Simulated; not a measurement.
# An extra electron or hole in a frame of glassy nearly rigid 75SiO2-25ZnO (mol %) from 1800 K (143 atoms), part 2 of 4

Aim: add and remove one electron in a frame of glassy nearly rigid 75SiO2-25ZnO (mol %) from 1800 K (143 atoms), with atoms held and relaxed, and read trapping energy and localisation.

Kohn-Sham DFT, RPBE, PAW (set soft_1), plane waves.

The cell: 39 Si, 13 Zn and 91 O. The starting topology of bonds comes from the classical model. The Brillouin zone is sampled at Γ only, in a cell whose shortest periodic width is 13 Å.

So far. Step 2 (Single point at the start): The r.m.s. force at the start is 2.7 eV/Å. Step 3 (Relaxation): The relaxation converged after 27 steps, 46.4 eV below its start, with a largest force component of 0.036 eV/Å.

### 4. Single point at the relaxed geometry

The electronic structure is read at the final geometry, in a run of its own.

Contents of input.yaml:

```yaml
crystal:
  lattice:
    - [12.7717, 0.0, 0.0]
    - [0.0, 12.7717, 0.0]
    - [0.0, 0.0, 12.7717]
  atoms:
    - { symbol: Si, position: [0.26192, 0.01514, 0.8732] }
    - { symbol: Si, position: [0.84124, 0.33912, 0.01816] }
    - { symbol: Si, position: [0.37566, 0.06801, 0.09881] }
    - { symbol: Si, position: [0.49705, 0.41681, 0.9919] }
    - { symbol: Si, position: [0.80464, 0.10658, 0.96893] }
    - { symbol: Si, position: [0.16319, 0.77176, 0.28112] }
    [... 131 atom lines left out ...]
    - { symbol: O, position: [0.31044, 0.04277, 0.98912] }
    - { symbol: O, position: [0.05392, 0.2664, 0.82494] }
    - { symbol: O, position: [0.58254, 0.85813, 0.31991] }
    - { symbol: O, position: [0.51865, 0.91052, 0.69115] }
    - { symbol: O, position: [0.34492, 0.56293, 0.55703] }
    - { symbol: O, position: [0.61502, 0.04748, 0.55799] }
kpoints:
  mp_grid: { grid: [1, 1, 1] }
hamiltonian:
  xc: rpbe
  pseudopotentials: { kind: paw, paw: { folder: soft_1 } }
scf:
  occupations: { method: fermi_dirac, width: 0.155 }
output:
  forces: true
  stress: true
  populations: true
  dos:
    method: { smearing: { sigma: 0.08 } }
    de: 0.1
    projected: { site_lists: { O: [O], Si: [Si], Zn: [Zn] } }
  eigenvalues: true
  write_density: true
  write_potential: true
  volumetric_format: npy
  elf: true
```

The run is started by

```console
dft run input.yaml --threads 8 --pin off --max-ram 15872MiB --backend cpu --events-out ev --progress --plain --runs-dir out
```

Numbers of over 12 decimals in the logs are rounded to 6 here.

The log of the run:

```text
[...]
Crystal: 143 atoms, lattice volume = 2083.273 Å³
Basis set: ecut = 420 eV, 40651 PW (Γ), exchange–correlation on 180×180×180 points (8 copies of the dense FFT grid, shifted against one another)
Bands: 585, of which v1, the nominal top of the filled ones, is band 429 counted from 1 (428 counted from 0)
Symmetry: 1 space group operations
[...]
k-points: 1
[...]
SCF iter   1: F=—  HF=-120123.296888 eV  |F-HF|=—  |Δ(HF+E_count)|=         —  Δρ=1.18e-1  dr2=2.46e2  ethr=3.10e-3  ⟨swp⟩=5.0  Hψ=2554  notcnv=0  defer=114
[...]
SCF iter  14: F=-120055.501322 eV  HF=-120055.501322 eV  |F-HF|=2.62e-8  |Δ(HF+E_count)|=   3.43e-8  Δρ=2.24e-6  dr2=6.17e-8  ethr=1.17e-11  ⟨swp⟩=21.0  Hψ=5621  notcnv=0
SCF 1 converged in 14 iterations: F = -120055.501322 eV  dr2 = 6.17e-8
[...]
WARN: The input density's exchange-correlation potential varies sharply where the density is thin. Do not read a vacuum level from v_tot or v_xc, or from such a field of the output density. On a cell that repeats whose density bears no net charge and no dipole along the vacuum's axis use v_es (v_loc + v_h of the components); [...]
SCF converged after 14 iterations
Free energy (F): -120055.501322 eV
[...]
Internal energy: -120055.500676 eV  (E = F + TS)
E sigma→0 (E₀):  -120055.500999 eV
Entropy (-TS):   -0.000646 eV (-0.005 meV/atom)
Fermi energy:    4.320047 eV
[...]
--- Forces (eV/Å), atoms counted from 1 ---
  atom   1  Si    -0.01342085     0.00347321     0.00345101
  atom   2  Si     0.00406557    -0.01473427    -0.00252438
  atom   3  Si     0.02174557    -0.01616366    -0.00809378
  atom   4  Si     0.00009233    -0.00209059    -0.00690668
  atom   5  Si     0.00199180    -0.00913296    -0.00634333
  atom   6  Si    -0.00566485     0.00638488     0.00738314
  atom   7  Si     0.00993759     0.00862267     0.03174679
  atom   8  Si    -0.00974645     0.00957627     0.00397083
  atom   9  Si    -0.00035733    -0.01416855    -0.00532712
  atom  10  Si     0.00729643    -0.00446715    -0.00005374
  atom  11  Si    -0.00676586    -0.01121254    -0.01583230
  atom  12  Si    -0.01183196    -0.02165569     0.00173577
  atom  13  Si    -0.00109421    -0.03493874    -0.00876006
  atom  14  Si    -0.00365871     0.01393865    -0.00096809
[...]
atom 142  O      0.01533487    -0.00848668    -0.03254663
  atom 143  O      0.00373399     0.00899940    -0.00490945
  max |Σ_I F_I| component: 4.81e-5 eV/Å
--- Stress (GPa, compression-positive) ---
       -0.081244      -1.386095      -0.091050
       -1.386096      -0.514931       0.983857
       -0.091051       0.983853       0.164350
  P = ⅓ Tr σ = -0.1439 GPa (-1.439 kbar)
--- Band table (eV) ---
[...]
--- Löwdin populations: 143 sites ---
  site symbol       q [e]
     0     Si      2.2911
     1     Si      2.2891
     2     Si      2.2786
[...]
142      O      6.7791
  spilling = 0.012081 (of n_electrons = 858.000000)
```

Elapsed: 43 s, on 8 threads of Arm Neoverse V1, shared host; peak memory 3.3 GiB; 5.5 min of CPU time.

The program notes that the exchange-correlation potential is rough where the density is thin.

Read from the output:

* free energy: -120055.5013 eV
* free energy per atom: -839.5490 eV/atom
* SCF cycles: 14
* pressure: -0.1439 GPa
* r.m.s. force component: 0.00853 eV/Å
* longest force: 0.04305 eV/Å
* Fermi energy: 4.32 eV
* gap (highest filled to lowest empty level): 3.004 eV
* spilling of the projection: 0.01208

Löwdin charges by element and coordination (they lack the spilled electrons, 0.072 e an atom on average):

```
element  coordination  atoms  mean charge (e)  spread   least    most
      O           all     91           -0.828  0.0939   -1.01  -0.745
      O             2     75           -0.797  0.0682  -0.978  -0.745
      O             3     16           -0.970  0.0623   -1.01  -0.794
     Si           all     39             1.70  0.0311    1.65    1.75
     Zn           all     13             1.50   0.021    1.45    1.53
     Zn             2      1             1.45       0    1.45    1.45
     Zn             3      8             1.50  0.0125    1.47    1.51
     Zn             4      4             1.52  0.0114    1.50    1.53
```

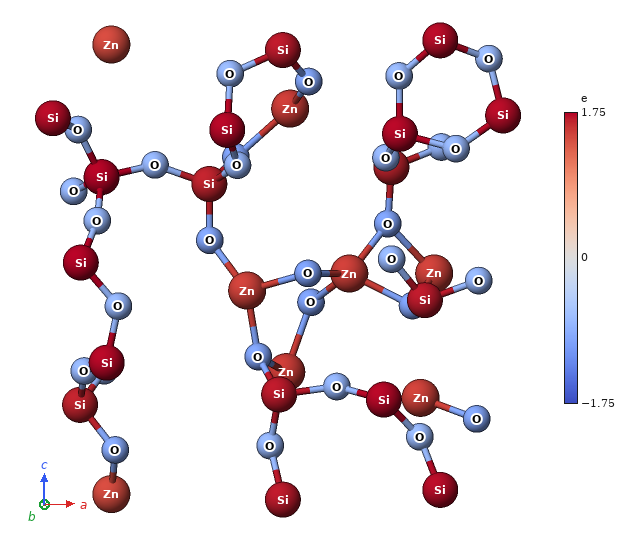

Atoms coloured by Löwdin charge. Drawn is a slice 4 Å thick, seen along the normal of the ac plane. Bonds to atoms that aren't drawn are left out.

States in the cell by windows of 1 eV, zero at the Fermi level; the larger projections on atomic orbitals stand beside the total:

```
from (eV)  to (eV)  total    O p  Zn d  Si p
      -10       -9   23.2   15.1   0.5   1.9
       -9       -8   30.6   19.9   2.9   3.8
       -8       -7   93.6   48.5  31.3  11.1
       -7       -6   99.6   25.7  67.6   3.7
       -6       -5   83.9   56.3  14.6   5.9
       -5       -4  100.9   85.7   5.3   4.4
       -4       -3  119.7  109.1   3.6   2.8
       -3       -2   82.4   77.1   2.3   1.1
       -2       -1   16.5   15.3   0.5   0.3
       -1        1    0.0    0.0   0.0   0.0
        1        2    2.0    0.2   0.0   0.0
        2        3    7.7    1.1   0.1   0.5
        3        4   15.1    2.2   0.1   1.3
        4        5   18.7    1.7   0.0   3.2
```

The curve was stored every 0.100 eV, coarse against its broadening of 0.08 eV, so these counts are rough.

Between -22 and -10 eV lie 208 more states.

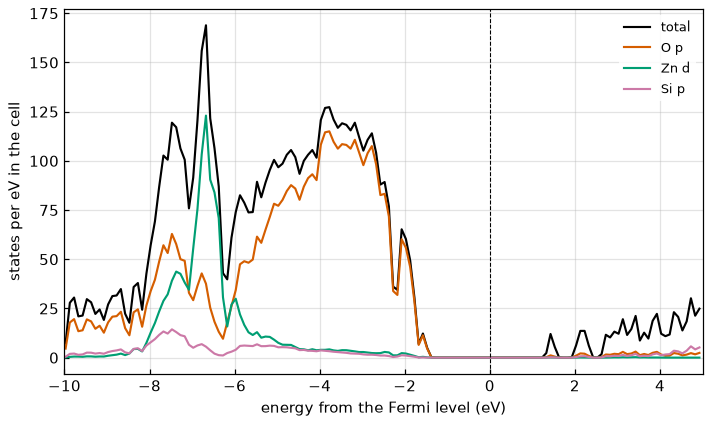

Total and projected density of states, with the broadening of the input.

The levels nearest the highest filled one (over half full), pooled over k-points and spins:

```
level less the highest filled one (eV)  occupation
                                -0.368           2
                                -0.349           2
                                -0.292           2
                                -0.253           2
                                -0.221           2
                                     0           2
                                  3.00           0
                                  3.66           0
                                  3.81           0
                                  4.31           0
                                  4.48           0
                                  4.65           0
```

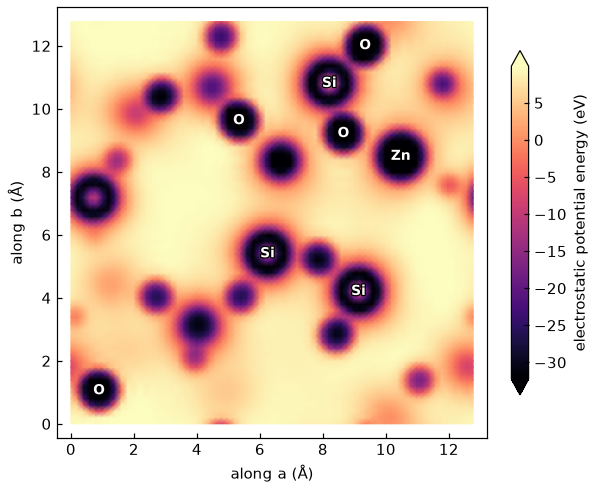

Electrostatic potential energy in the ab plane at fractional z = 0.210, with atoms of Si and Zn and O within 0.2 Å of it. With pseudopotentials it is smooth inside the atoms' cores, unlike the true potential.

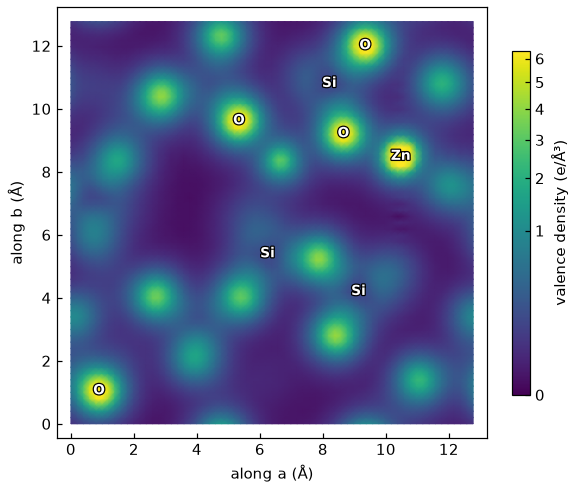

Valence density in the ab plane at fractional z = 0.210, with atoms of Si and Zn and O within 0.2 Å of it. It is the smooth field of the valence electrons, not physical close to the nuclei. The colour scale is stretched toward low values.

The highest filled and lowest empty levels differ by 3.00 eV (at Γ alone); a semilocal functional tends to put such gaps too low. In a disordered cell it changes from sample to sample, and tail or defect levels can set it. Mean Löwdin charges: O -0.83, Si +1.70, Zn +1.50 e (they miss 1.2 % of the electrons, so they add up to more than the cell's charge).

### 5. An extra electron, atoms held

The electron count changes by one with the atoms held: a vertical process, on a uniform background, with spin and a narrow Fermi–Dirac smearing. Its energy against the neutral cell hangs on the program's zero of potential.

Contents of input.yaml:

```yaml
crystal:
  lattice:
    - [12.7717, 0.0, 0.0]
    - [0.0, 12.7717, 0.0]
    - [0.0, 0.0, 12.7717]
  atoms:
    [... the 143 atom lines of step 4 ...]
total_charge: -1
kpoints:
  mp_grid: { grid: [1, 1, 1] }
hamiltonian:
  xc: rpbe
  pseudopotentials: { kind: paw, paw: { folder: soft_1 } }
scf:
  occupations: { method: fermi_dirac, width: 0.01 }
  lower_state_search: "off"
output:
  forces: true
  stress: true
  populations: true
  dos:
    method: { smearing: { sigma: 0.15 } }
    de: 0.1
    projected: { site_lists: { O: [O], Si: [Si], Zn: [Zn] } }
  eigenvalues: true
  write_density: true
  write_potential: true
  volumetric_format: npy
magnetization:
  spin_polarized: true
  initial_magnetization: 1
```

The log of the run:

```text
[...]
Crystal: 143 atoms, lattice volume = 2083.273 Å³
Basis set: ecut = 420 eV, 40651 PW (Γ), exchange–correlation on 180×180×180 points (8 copies of the dense FFT grid, shifted against one another)
Bands: 573, of which v1, the nominal top of the filled ones, is band 430 counted from 1 (429 counted from 0)
Symmetry: 1 space group operations
[...]
k-points: 1
[...]
Starting moments: Σ|m| = 1 μB on 143 of 143 sites
[...]
SCF iter   1: F=—  HF=-120113.889277 eV  |F-HF|=—  |Δ(HF+E_count)|=         —  Δρ=5.80e-2 (↑5.75e-2 ↓5.80e-2)  dr2=2.37e2  dr2_m=1.12e-2  M=1.000 μB ∫|m|=1.008 μB  β_m=1.00  ethr=3.10e-3  ⟨swp⟩=6.0  Hψ=5094  notcnv=0  defer=97
[...]
spin=Collinear: Resta preconditioning applied to the charge; magnetization (m = ρ↑ − ρ↓) channel mixes plain (no charge-response kernel on spin).
SCF iter   2: F=—  HF=-120060.793826 eV  |F-HF|=—  |Δ(HF+E_count)|=         —  Δρ=2.80e-2 (↑2.79e-2 ↓2.80e-2)  dr2=5.92e1  dr2_m=8.07e-4  M=0.945 μB ∫|m|=0.992 μB  β_m=0.30  ethr=3.10e-3  ⟨swp⟩=3.0  Hψ=2150  notcnv=0  defer=278
[...]
SCF iter   8: F=—  HF=-120049.673743 eV  |F-HF|=—  |Δ(HF+E_count)|=   4.31e-3  Δρ=3.08e-4 (↑2.92e-4 ↓3.08e-4)  dr2=4.05e-3  dr2_m=7.77e-5  M=0.911 μB ∫|m|=0.967 μB  β_m=0.30  ethr=1.23e-6  ⟨swp⟩=2.0  Hψ=897  notcnv=0  defer=268
[...]
spin-set hold released at iteration 8 (site moments contracting): the magnetisation degrees of freedom join the quasi-Newton model from the next iteration; the mixer history was flushed
SCF iter   9: F=—  HF=-120049.677958 eV  |F-HF|=—  |Δ(HF+E_count)|=   4.21e-3  Δρ=2.41e-4 (↑2.29e-4 ↓2.41e-4)  dr2=2.65e-3  dr2_m=4.54e-5  M=0.910 μB ∫|m|=0.967 μB  β_m=0.62  ethr=4.71e-7  ⟨swp⟩=2.5  Hψ=1228  notcnv=0  defer=268
SCF iter  10: F=—  HF=-120049.683475 eV  |F-HF|=—  |Δ(HF+E_count)|=   5.52e-3  Δρ=5.35e-5 (↑5.35e-5 ↓5.15e-5)  dr2=1.94e-4  dr2_m=1.50e-6  M=0.904 μB ∫|m|=0.963 μB  β_m=0.62  ethr=3.09e-7  ⟨swp⟩=3.0  Hψ=1619  notcnv=0  defer=268
[...]
SCF iter  16: F=-120049.682338 eV  HF=-120049.682338 eV  |F-HF|=9.43e-9  |Δ(HF+E_count)|=   7.67e-8  Δρ=6.51e-7 (↑6.51e-7 ↓5.56e-7)  dr2=2.35e-8  dr2_m=1.87e-9  M=0.897 μB ∫|m|=0.955 μB  β_m=0.79  ethr=1.00e-11  ⟨swp⟩=6.5  Hψ=7210  notcnv=0
SCF iter  17: F=-120049.682338 eV  HF=-120049.682338 eV  |F-HF|=9.31e-10  |Δ(HF+E_count)|=   2.74e-8  Δρ=3.19e-7 (↑3.07e-7 ↓3.19e-7)  dr2=5.92e-9  dr2_m=2.91e-10  M=0.897 μB ∫|m|=0.955 μB  ethr=2.74e-12  ⟨swp⟩=6.5  Hψ=6704  notcnv=0
SCF 1 converged in 17 iterations: F = -120049.682338 eV  dr2 = 5.92e-9
[...]
SCF converged after 17 iterations
Magnetization: 0.8969 μB (429.9485 up, 429.0515 down)
Absolute magnetization: 0.9673 μB (∫|ρ↑−ρ↓|, with the PAW one-centre terms)
[...]
Per-site moments (μB) at R_I (Å): [(0.000479616, 0.674090), (0.000182151, 0.677388), (0.000309826, 0.671950), (0.000401743, 0.660253), (0.000397366, 0.659878), [...]
Free energy (F): -120049.682338 eV
[...]
Internal energy: -120049.678278 eV  (E = F + TS)
E sigma→0 (E₀):  -120049.680308 eV
Entropy (-TS):   -0.004060 eV (-0.028 meV/atom)
Fermi energy:    5.897505 eV
[...]
Σ components = -120049.682338   (vs F -120049.682338, Δ=0.00e0)
--- Forces (eV/Å), atoms counted from 1 ---
  atom   1  Si     0.04621751    -0.13232420    -0.19194767
  atom   2  Si    -0.03479036     0.00228925    -0.00592260
  atom   3  Si     0.01061249    -0.11361109    -0.02962199
  atom   4  Si     0.05219659     0.14861174    -0.05167241
[...]
atom 143  O     -0.00666691     0.13393940    -0.10950909
  max |Σ_I F_I| component: 3.95e-5 eV/Å
--- Stress (GPa, compression-positive) ---
        0.186609      -1.324120      -0.080932
       -1.324122      -0.142679       0.924439
       -0.080933       0.924435       0.404898
  P = ⅓ Tr σ = 0.1496 GPa (1.496 kbar)
--- Band table (eV) ---
[...]
--- Löwdin populations: 143 sites ---
  site symbol       q [e]    m [muB]
     0     Si      2.2974     0.0046
     1     Si      2.2936     0.0015
     2     Si      2.2837     0.0024
[...]
142      O      6.7813     0.0009
  spilling = 0.012120 (of n_electrons = 859.000000)
```

Wall time 96 s (8 threads); peak memory 5.7 GiB.

An extra electron, atoms held: the energy stands 5.82 eV above that of the reference, with a moment of 0.90 μB.

The levels nearest the highest filled one (over half full), pooled over k-points and spins:

```
level less the highest filled one (eV)  occupation
                                 -3.36           1
                                 -3.16           1
                                 -3.15           1
                                     0       0.948
                                0.0583       0.052
                                 0.736           0
                                 0.784           0
                                 0.835           0
```

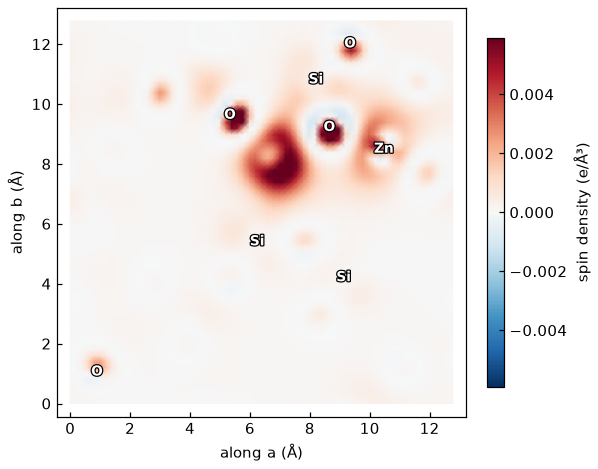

Spin density in the ab plane at fractional z = 0.210, with atoms of Si and Zn and O within 0.2 Å of it.

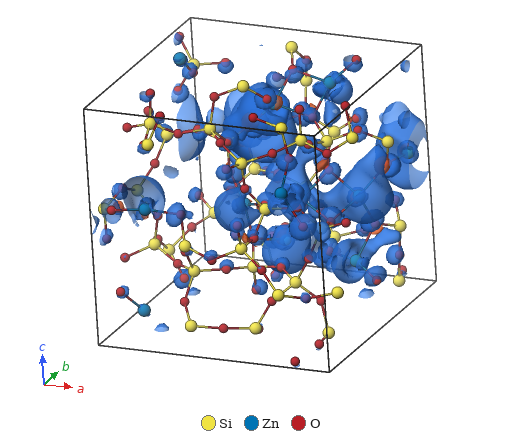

Surfaces of spin density = ±0.0016 e/Å³, which hold about 50 % of the integral of its size. The two colours are the two signs. Bonds to atoms that aren't drawn are left out.

[end of part 2 of 4]

[Logs are printed without paths, hosts, clocks, repeated set-up lines and the standing remarks that a program may print on its own settings, such as how far it seeks lower states.]

[Hosts, paths, dates, database ids (printed as entryN), source tags and the programs' standing remarks are cut or masked in the printed files.]
